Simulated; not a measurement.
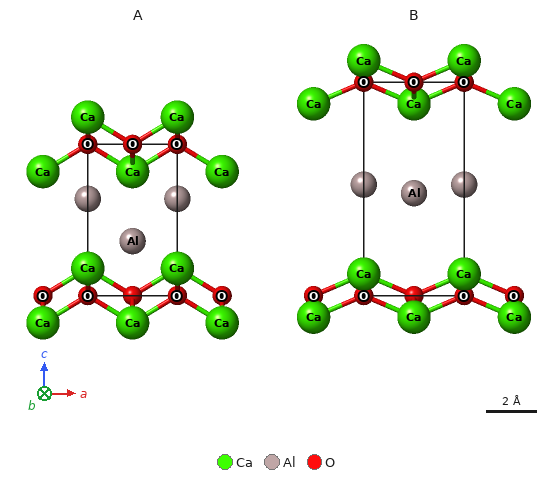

Two geometries of a crystal of CaAlO (a generated structure, set up in P4/nmm) (coarse preliminary run), drawn at one scale. One is the start of a relaxation, the other its converged end. A ball-and-stick model of the cell of the calculation, seen along the b axis.

Method: DFT PBE, scalar-relativistic, plane waves, PAW. Set-up: plane-wave cutoff 420 eV; k-point mesh 6 × 6 × 4; occupations gaussian; smearing width 0.1 eV; no spin polarisation; cell and atoms relaxed; force threshold 0.04 eV/Å; at most 70 steps.

**Which geometry has the lower energy?**

Structure B is the relaxed one. The energy falls by 655 meV per atom in 16 accepted moves (21 points after the start). The largest force component goes from 1.2 to 0.0087 eV/Å. The pressure goes from 31.30 to 0.04 GPa. The line search rejected the trial step at point 9 of the run. The SCF was repeated 4 times at an unchanged geometry on a basis and grid sized afresh for the cell, which shifted the energy by 56.2 meV per atom at most. The largest moves relative to the cell, 1.04 Å, are those of Al atoms. Largest moves by element: Al 1.04 Å, Ca 0.68 Å. O stays in place. The drawn cell changes as follows: a = b 3.628 → 4.067 Å (+12.1 %), c 6.124 → 8.640 Å (+41.1 %); the volume changes by +77.3 %. Near-neighbour distances that change, for instance: Al–Ca 2.792 → 4.358 Å, Al–Ca 2.817 → 3.621 Å, Ca–O 2.123 → 2.213 Å, Ca–Ca 3.383 → 3.364 Å. Among the angles between lasting bonds that change: O–Ca–O 117.4° → 133.5°, Ca–O–Ca 117.4° → 133.5°, Ca–O–Ca 105.6° → 98.9°. The space group stays P4/nmm (No. 129). The run took 5.2 min on 1 thread of Intel(R) Xeon(R) Processor @ 2.50GHz (Skylake/Cascade Lake), on a shared host, peak memory 0.45 GiB.
